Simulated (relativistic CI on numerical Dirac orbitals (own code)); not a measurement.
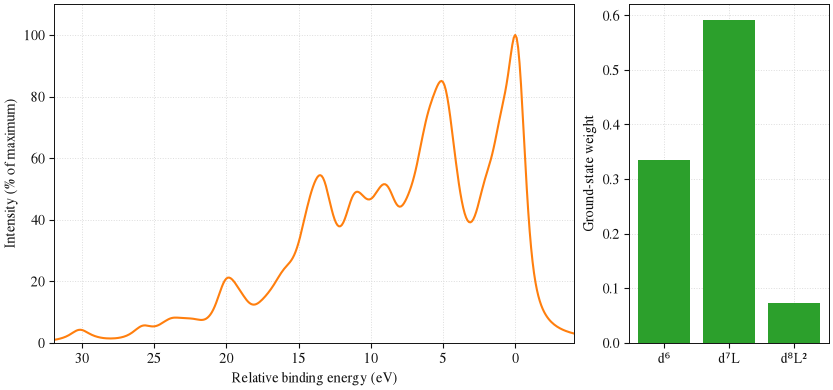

3p photoemission of nominal Co³⁺ (d⁶) with Δ = −0.1, U_dd = 6, U_pd = 7.5, 10Dq = 1.45 (ligand 1.5), V(eg) = 1.25, V(t2g) = −0.64 eV, final-state hopping scaled by 1. Charge-transfer multiplet model of a cubic metal–ligand cluster, up to 2 ligand holes (L), atomic integrals computed for Dirac–Coulomb–Breit ions and scaled by 0.7, 300 K, Voigt broadening (Lorentzian 0.9 eV, Gaussian 0.8 eV). Energies are counted from the highest peak in the lower part of the range.

Question: What does the figure show?

Answer: The main maxima lie at 0.0 eV (100), 5.1 eV (85), 9.1 eV (52), 10.9 eV (49), 13.5 eV (54), 19.8 eV (21) and 23.5 eV (8), heights in % of the largest. The ground state is 34 % d⁶, 59 % d⁷L and 7 % d⁸L², with 6.74 d electrons and S = 0.08.
